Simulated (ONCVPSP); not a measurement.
# Run report: Pb, pseudopotential generation

- system: lead (Pb, Z = 82), core [Xe] 4f14, reference valence 5d10 6s1.5 6p2.5, valence charge 14.
- method: ONCV potential, PBEsol, scalar-relativistic, made with ONCVPSP 4.0.1

## Outcome

- outcome: ended with an error
- hardware: 1 CPU thread, shared host

## Diagnosis

The generator stopped with the message “optimize: ERROR ps0norm > uunorm, code will stop”. In words: the continuity conditions at rc already need more norm inside rc than the all-electron wave has, so norm conservation cannot be met. It was at work on the s channel when it stopped.

## The input
```
# ATOM AND REFERENCE CONFIGURATION
# atsym  z   nc   nv     iexc    psfile
  Pb 82.00   12    3  -116133      upf
#
#   n    l    f
    1    0    2.00
    2    0    2.00
    2    1    6.00
    3    0    2.00
    3    1    6.00
    3    2   10.00
    4    0    2.00
    4    1    6.00
    4    2   10.00
    4    3   14.00
    5    0    2.00
    5    1    6.00
    5    2   10.00
    6    0    1.50
    6    1    2.50
#
# PSEUDOPOTENTIAL AND OPTIMIZATION
# lmax
    2
#
#   l,   rc,      ep,       ncon, nbas, qcut
    0    1.55    0.00    4    8    4.10
    1    2.05    0.00    4    7    4.00
    2    2.00    0.00    4    8    9.60
#
# LOCAL POTENTIAL
# lloc, lpopt,  rc(5),   dvloc0
    4    4    1.50   -1.00
#
# VANDERBILT-KLEINMAN-BYLANDER PROJECTORs
# l, nproj, debl
    0    1    2.40
    1    1    2.80
    2    2    3.40
#
# MODEL CORE CHARGE
# icmod, fcfact, rcfact
    3    5.75    1.65
#
# LOG DERIVATIVE ANALYSIS
# epsh1, epsh2, depsh
   -2.00    5.00    0.02
#
# OUTPUT GRID
# rlmax, drl
    6.00    0.01
#
# TEST CONFIGURATIONS
# ncnf
    4
# nvcnf
#   n    l    f
    3
    5    2   10.00
    6    0    2.00
    6    1    2.00
#
    3
    5    2   10.00
    6    0    2.00
    6    1    1.00
#
    3
    5    2   10.00
    6    0    2.00
    6    1    0.00
#
    3
    5    2   10.00
    6    0    1.00
    6    1    2.00
#
```

Run as:
```bash
oncvpsp.x < Pb.dat > Pb.out
```

## Log (extracts)
```
ONCVPSP  (Optimized Norm-Conservinng Vanderbilt PSeudopotential)
scalar-relativistic version 4.0.1

#   n    l    f        energy (Ha)
    1    0    2.00    -3.2379552E+03
    2    0    2.00    -5.7917935E+02
    2    1    6.00    -4.9677319E+02
    3    0    2.00    -1.3905219E+02
    3    1    6.00    -1.1543067E+02
    3    2   10.00    -9.1352471E+01
    4    0    2.00    -3.1494896E+01
    4    1    6.00    -2.3754955E+01
    4    2   10.00    -1.4804220E+01
    4    3   14.00    -4.9196609E+00
    5    0    2.00    -5.3331251E+00
    5    1    6.00    -3.1876602E+00
    5    2   10.00    -8.0956060E-01
    6    0    1.50    -4.6551420E-01
    6    1    2.50    -1.4305995E-01

Reference configufation results
  iterations    23
  all-electron total energy (Ha)   -2.08761599D+04

Begin loop to  construct optimized pseudo wave functions
and semi-local pseudopoentials for all angular momenta

Calculating optimized projector #   1

 for l=   0

    Fraction of norm inside rc  0.150327
    Optimizing pswf for qcut=   4.10 a_B^-1,  ecut=   8.39 Ha

optimize: ERROR ps0norm > uunorm, code will stop
```

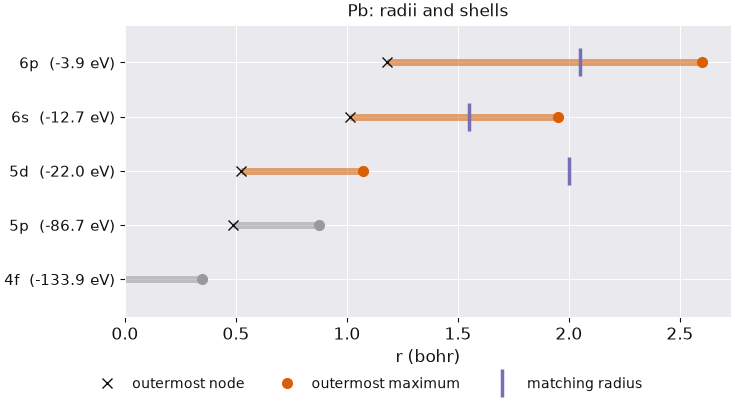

*Outer shells of the all-electron reference atom: each bar runs from the outermost node (or the nucleus) to the outermost maximum of u(r); the tick is the radius chosen for the pseudo-wave. Shells without a tick have no pseudo-wave of their own. Levels, nodes and maxima are from ld1.x, scalar-relativistic.*

- Radii against the shells: 5d: 2.00 bohr, outside the maximum; 6s: 1.55 bohr, between node and maximum; 6p: 2.05 bohr, between node and maximum.

The ONCVPSP run behind this lasted 0.3 s of wall time on one thread (processor not recorded).
